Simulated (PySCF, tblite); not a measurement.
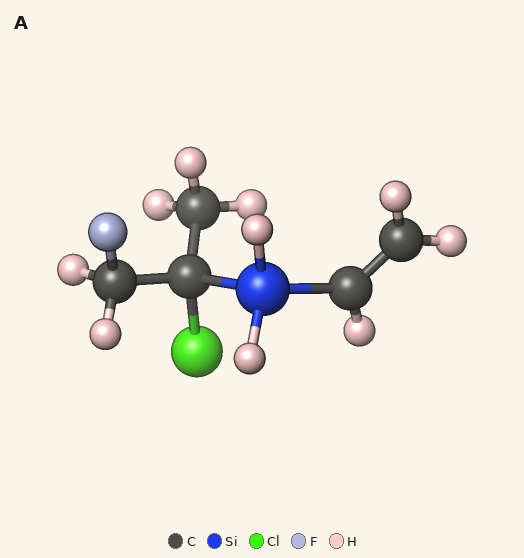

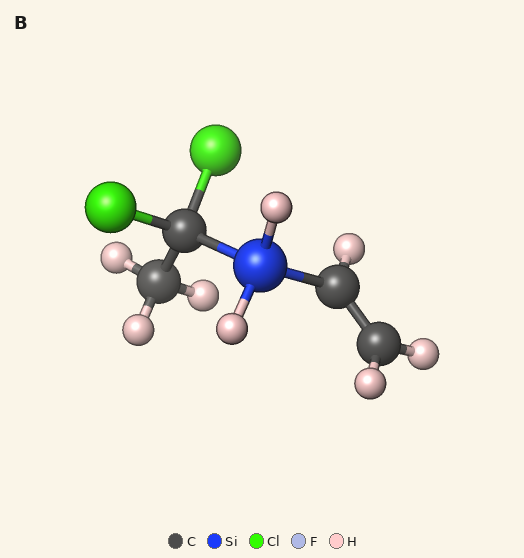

Two related species, optimised with GFN2-xTB; properties computed with PySCF 2.14.0. Both: charge 0, singlet.

**Identify both.**

A is C5H10ClFSi (C=C[SiH2][C@@](C)(Cl)CF), B is C4H8Cl2Si (C=C[SiH2]C(C)(Cl)Cl).

Compare them. With PBE0/pcSseg-1: dipole moment (D), HOMO–LUMO gap (eV), HOMO energy (Kohn–Sham orbital) (eV), shielding of Si (ppm), Hirshfeld charge of Si (e), IAO charge of Si (e). With GFN2-xTB: mean Si–C length (Å), mean Si–H length (Å).

| quantity | A | B |
| --- | --- | --- |
| dipole moment (D) | 1.09 | 2.82 |
| HOMO–LUMO gap (eV) | 7.36 | 7.15 |
| HOMO energy (Kohn–Sham orbital) (eV) | −7.91 | −7.96 |
| shielding of Si (ppm) | 379.3 | 374.9 |
| Hirshfeld charge of Si (e) | 0.32 | 0.31 |
| IAO charge of Si (e) | 0.75 | 0.77 |
| mean Si–C length (Å) | 1.905 | 1.906 |
| mean Si–H length (Å) | 1.464 | 1.462 |

Each is one conformer, and GFN2-xTB frequency runs at these geometries show minima.

The geometry is semi-empirical. Around Si such bond lengths and angles can be off by a tenth of an ångström or more and by several degrees, and values that hang on the shape move with them.

Wall time of the runs with 15 to 18 atoms in the input: PBE0/pcSseg-1 NMR shielding in PySCF (2 runs), 24 to 33 s each. They ran on one thread of Arm Neoverse V1. The hosts were shared with other jobs.
